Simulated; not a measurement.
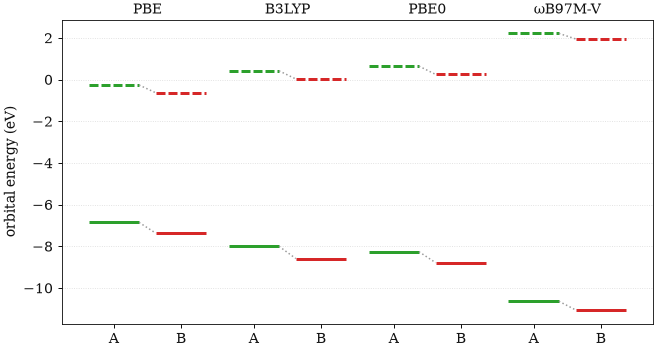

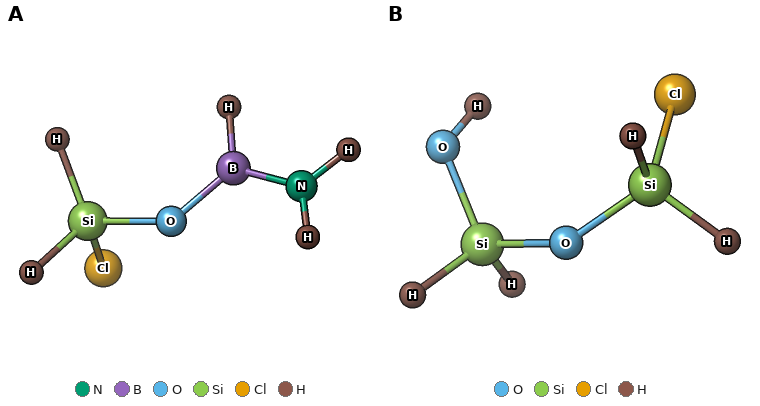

One change: A, BSiNH₅OCl (SMILES NBO[SiH2]Cl), becomes B, Si₂H₅O₂Cl (SMILES O[SiH2]O[SiH2]Cl). BNH₃ (bound through B) on O is replaced by SiH₃O (bound through Si). HOMO (solid) and LUMO (dashed) computed in def2-TZVPP at PBE0-D4/def2-TZVP geometries, both minima by their frequencies, gas phase. Empty levels above zero depend strongly on the basis.

What does the change do to HOMO and LUMO?

Answer. PBE: the HOMO falls by 0.52 eV, the LUMO falls by 0.38 eV, and the separation goes from 6.59 to 6.73 eV. B3LYP: the HOMO falls by 0.59 eV, the LUMO falls by 0.39 eV, and the separation goes from 8.42 to 8.62 eV. PBE0: the HOMO falls by 0.53 eV, the LUMO falls by 0.40 eV, and the separation goes from 8.90 to 9.03 eV. ωB97M-V: the HOMO falls by 0.42 eV, the LUMO falls by 0.27 eV, and the separation goes from 12.85 to 13.00 eV.

Do the functionals agree on the effect?

Answer. They agree on the direction for both levels; the HOMO shift lies between −0.59 and −0.42 eV and the LUMO shift between −0.40 and −0.27 eV, while the separations themselves differ by up to 6.3 eV between functionals.

Caveats: one conformer of each flexible molecule.
